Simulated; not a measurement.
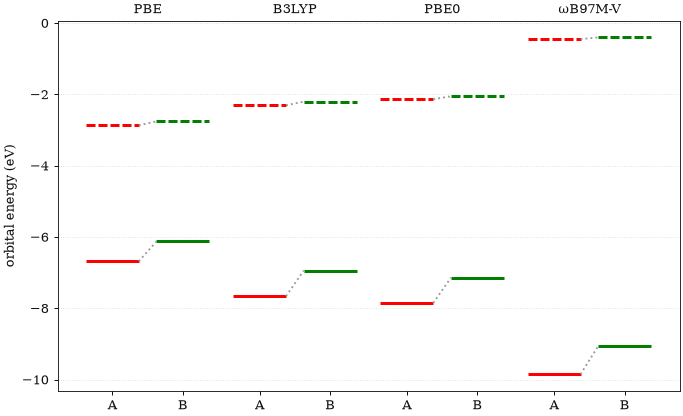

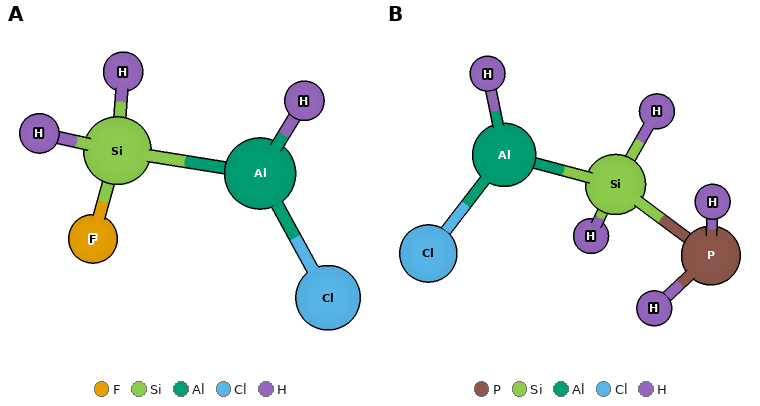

One change: A, AlSiH₃ClF (SMILES F[SiH2][AlH][Cl]), becomes B, AlSiPH₅Cl (SMILES P[SiH2][AlH][Cl]). F on Si is replaced by PH₂. HOMO (solid) and LUMO (dashed) computed in def2-TZVPP at PBE0-D4/def2-TZVP geometries, both minima by their frequencies, gas phase.

Question: What does the change do to HOMO and LUMO?

Answer: PBE: the HOMO rises by 0.55 eV, the LUMO rises by 0.11 eV, and the separation goes from 3.81 to 3.37 eV. B3LYP: the HOMO rises by 0.72 eV, the LUMO rises by 0.10 eV, and the separation goes from 5.35 to 4.74 eV. PBE0: the HOMO rises by 0.71 eV, the LUMO rises by 0.08 eV, and the separation goes from 5.71 to 5.09 eV. ωB97M-V: the HOMO rises by 0.79 eV, the LUMO rises by 0.05 eV, and the separation goes from 9.40 to 8.66 eV.

Question: Do the functionals agree on the effect?

Answer: They agree on the direction for both levels; the HOMO shift lies between 0.55 and 0.79 eV and the LUMO shift between 0.05 and 0.11 eV, while the separations themselves differ by up to 5.6 eV between functionals.

Known limits of this run: one conformer of each flexible molecule.
